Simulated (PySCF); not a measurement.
NMR shielding calculation, with input and output: C2H14Si4

The run: NMR shielding calculation of C2H14Si4, SMILES C[SiH2][SiH2][Si@H](C)[SiH3]. Method and program: GIAO mPW1PW91/pcSseg-1 NMR shielding, non-relativistic, IEF-PCM dichloromethane (PySCF 2.14.0).

The geometry comes from this level: GFN2-xTB. Figures and captions count atoms from 1; the log counts them from 0 in places.

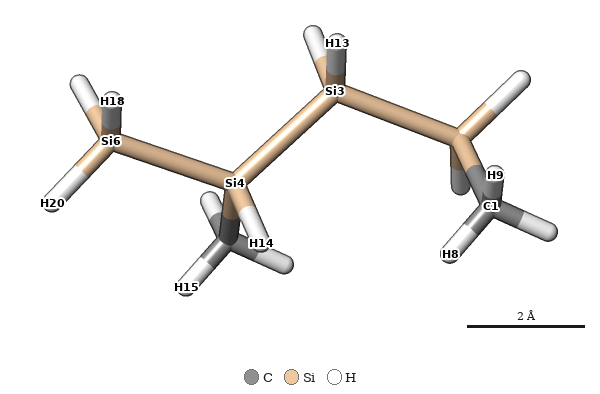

Figure 1. The input geometry (stick view, seen at a tilt; atoms are numbered from 1 in the order of the input). Bond lengths as drawn: C–H 1.09 Å, C–Si 1.90 to 1.91 Å, H–Si 1.47 to 1.48 Å and Si–Si 2.32 to 2.33 Å.

Summary

- outcome: converged
- total energy: −1242.596206 hartree
- HOMO: −7.78 eV
- LUMO: −0.66 eV
- dipole moment: 1.02 D
- isotropic shielding, C: 193.3 to 195.0 ppm
- isotropic shielding, Si: 422.1 to 469.4 ppm
- isotropic shielding, H: 27.7 to 31.6 ppm
- hardware: 1 CPU thread, shared host
- wall time: 44 s
- peak memory: 1.1 GiB

Input file
```
{"job": {"xc": "mPW1PW91", "basis": "pcSseg-1", "solvent": "dichloromethane", "kind": "nmr", "pop": true}, "charge": 0, "multiplicity": 1}
C      3.200150     0.801870     0.339027
Si     2.508225    -0.938821     0.015429
Si     0.477257    -0.750249    -1.092435
Si    -1.223018     0.419598    -0.001886
C     -1.570515    -0.492776     1.640404
Si    -3.237223     0.772850    -1.105508
H      4.133183     0.766226     0.893446
H      2.499981     1.401177     0.914734
H      3.392659     1.328494    -0.591657
H      3.553711    -1.701797    -0.684658
H      2.356533    -1.598453     1.323280
H     -0.011572    -2.099102    -1.432582
H      0.681312    -0.130736    -2.415095
H     -0.680138     1.734167     0.420437
H     -2.293065     0.041727     2.250370
H     -1.969614    -1.486965     1.458112
H     -0.666723    -0.608512     2.232176
H     -3.038260     1.538065    -2.339431
H     -3.871837    -0.490053    -1.497138
H     -4.246192     1.503968    -0.330062
```

The first line tells a small driver script what to run in PySCF; the rest is the geometry in Å.

Launch command:
```bash
OMP_NUM_THREADS=1 python <driver script> task.json out
```

Log
```
coarse grid: 17352 points
cycle   1  E = -1242.5180353705  dE = -1.519e-01  |g| = 4.309e-01  |ddm| = 3.797e+00
cycle   2  E = -1242.5029715755  dE =  1.506e-02  |g| = 4.863e-01  |ddm| = 7.514e-01
cycle   3  E = -1242.5665584516  dE = -6.359e-02  |g| = 2.555e-02  |ddm| = 4.235e-01
cycle   4  E = -1242.5667429461  dE = -1.845e-04  |g| = 7.844e-03  |ddm| = 4.015e-02
cycle   5  E = -1242.5667585924  dE = -1.565e-05  |g| = 2.508e-03  |ddm| = 1.279e-02
cycle   6  E = -1242.5667602609  dE = -1.669e-06  |g| = 5.502e-04  |ddm| = 3.224e-03
final grid: 145328 points
cycle   7  E = -1242.5962004237  dE = -2.272e-05  |g| = 4.630e-03  |ddm| = 1.948e-02
cycle   8  E = -1242.5961979659  dE =  2.458e-06  |g| = 5.531e-03  |ddm| = 8.006e-03
cycle   9  E = -1242.5962059013  dE = -7.935e-06  |g| = 1.310e-04  |ddm| = 4.355e-03
cycle  10  E = -1242.5962059045  dE = -3.200e-09  |g| = 4.982e-05  |ddm| = 2.112e-04
cycle  11  E = -1242.5962059050  dE = -5.100e-10  |g| = 1.915e-05  |ddm| = 7.109e-05
```

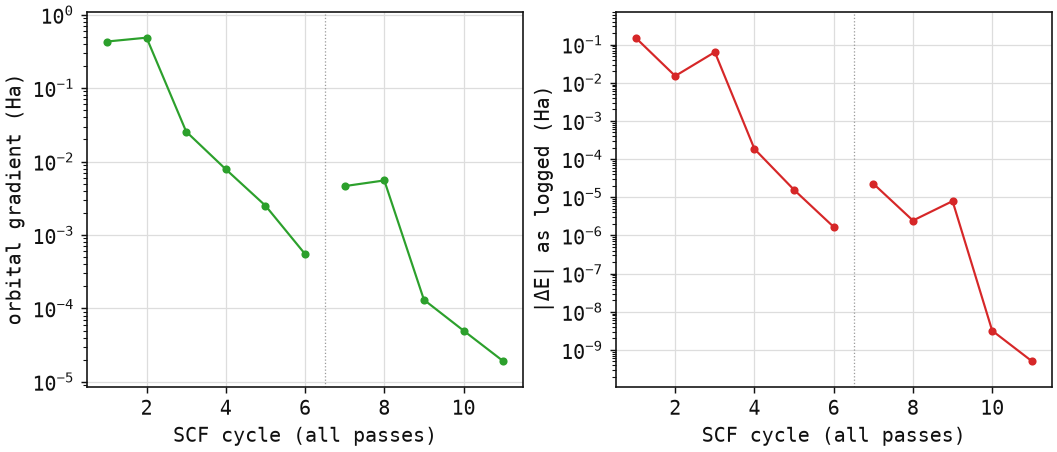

Figure 2. Convergence of the self-consistent field: orbital gradient and size of the energy change against the SCF cycle. The dotted line marks the change from a coarse to the final integration grid. The first 6 cycles use a coarse grid, the final grid takes over at cycle 7, and the field converges after 11 cycles in all.

```
converged SCF energy = -1242.5962059050

GIAO shielding tensors (ppm)
atom      isotropic    diamagn.    paramagn.     s11        s22        s33       span
  0 C      194.955     253.767     -58.812    188.761    197.650    198.454      9.693
  1 Si     422.104     880.911    -458.807    398.230    403.493    464.589     66.359
  2 Si     469.366     882.689    -413.323    453.164    470.374    484.559     31.395
  3 Si     430.824     882.401    -451.577    404.578    417.913    469.981     65.403
  4 C      193.347     254.068     -60.721    188.775    194.350    196.915      8.140
  5 Si     456.557     880.145    -423.588    436.088    453.430    480.153     44.064
  6 H       31.305      27.638       3.667     26.157     27.756     40.003     13.846
  7 H       31.496      33.556      -2.060     25.988     30.591     37.910     11.922
  8 H       31.585      30.744       0.841     26.973     29.230     38.552     11.580
  9 H       27.695      29.422      -1.726     23.905     25.597     33.584      9.678
 10 H       27.784      30.616      -2.833     24.593     26.252     32.506      7.914
 11 H       28.581      31.031      -2.451     24.630     26.816     34.296      9.666
 12 H       28.560      31.142      -2.582     24.464     26.901     34.314      9.850
 13 H       27.755      31.836      -4.081     24.530     26.367     32.368      7.837
 14 H       31.360      30.326       1.034     26.000     28.504     39.575     13.575
 15 H       31.627      31.678      -0.051     27.561     28.920     38.399     10.838
 16 H       31.296      33.050      -1.754     25.346     30.039     38.503     13.157
 17 H       28.387      29.178      -0.792     24.643     26.384     34.133      9.490
 18 H       28.367      29.170      -0.803     24.961     26.494     33.647      8.685
 19 H       28.190      28.832      -0.642     24.631     25.865     34.074      9.443
```

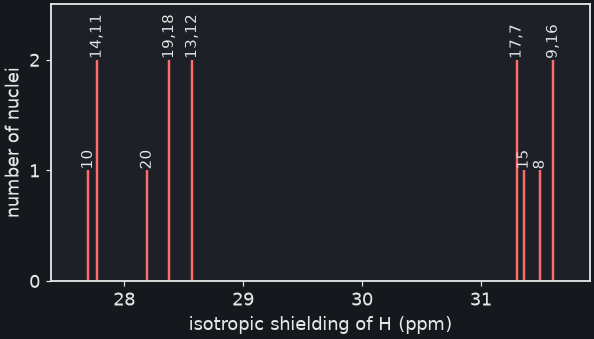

Figure 3. Isotropic shieldings of the hydrogen nuclei in this fixed geometry, labelled by atom number; shielding grows to the right, so chemical shift grows to the left. The least shielded is H10 (27.7 ppm), the most shielded H16 (31.6 ppm).

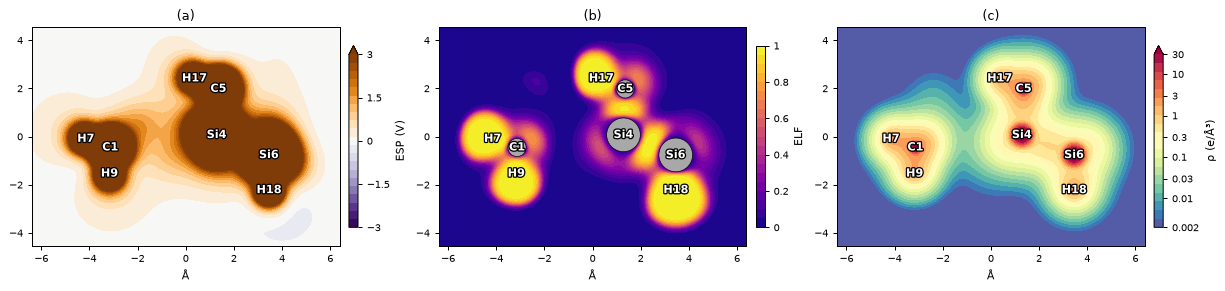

Figure 4. (a) molecular electrostatic potential; (b) electron localisation function; (c) total electron density on the plane of atoms Si4, Si6 and H18. Grey discs, where drawn, cover atomic cores. Atoms in the plane: C, Si and H. C–H (1.09 Å): ρ at the midpoint is about 2 e/Å³; the ELF climbs to about 1 towards the hydrogen, as it does in any bond to H; a covalent bond by its length. Si–H (1.47 Å): ρ is about 0.79 e/Å³ halfway; the ELF climbs to about 1 towards the hydrogen. The potential has no marked negative region in this plane.

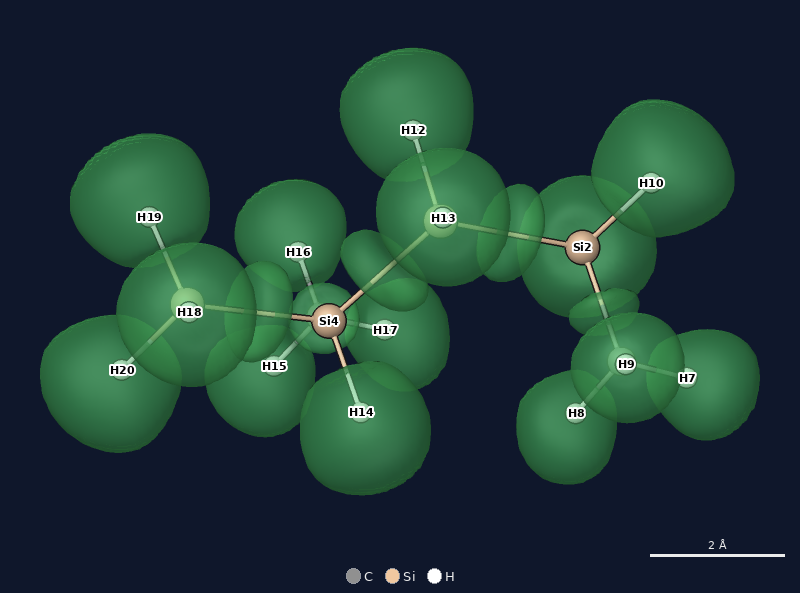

Figure 5. Isosurface of the electron localisation function at 0.85 (green), seen from the side. Core shells and regions of very low density are left out. The ELF exceeds this value in two regions between bonded C–Si atoms (shared pairs), three regions between bonded Si–Si atoms (shared pairs) and 14 regions around hydrogen nuclei.

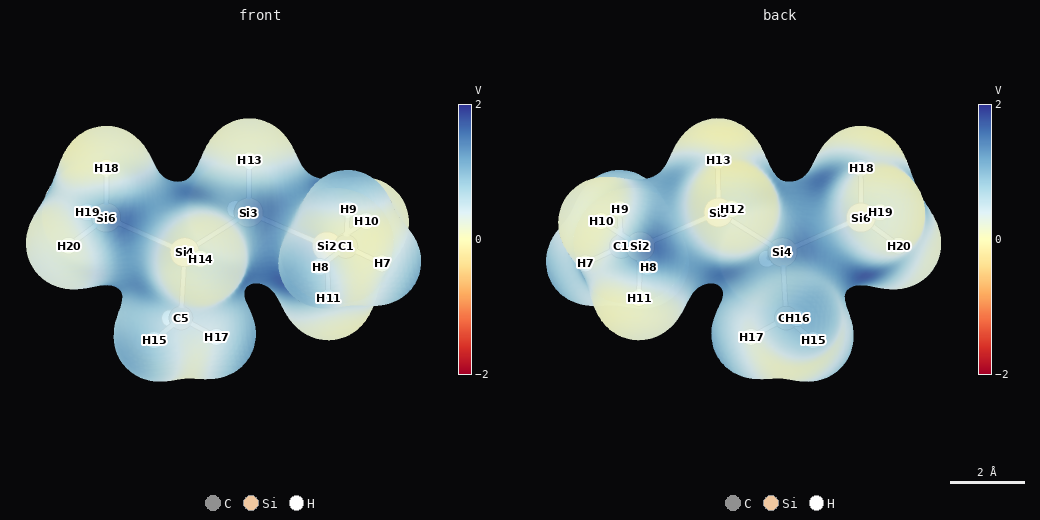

Figure 6. The electrostatic potential painted on the density surface at 0.004 e/bohr³, seen face on and from behind; red is negative and blue positive.

Hardware used: one thread of Arm Neoverse V1. The machine was shared with other jobs.
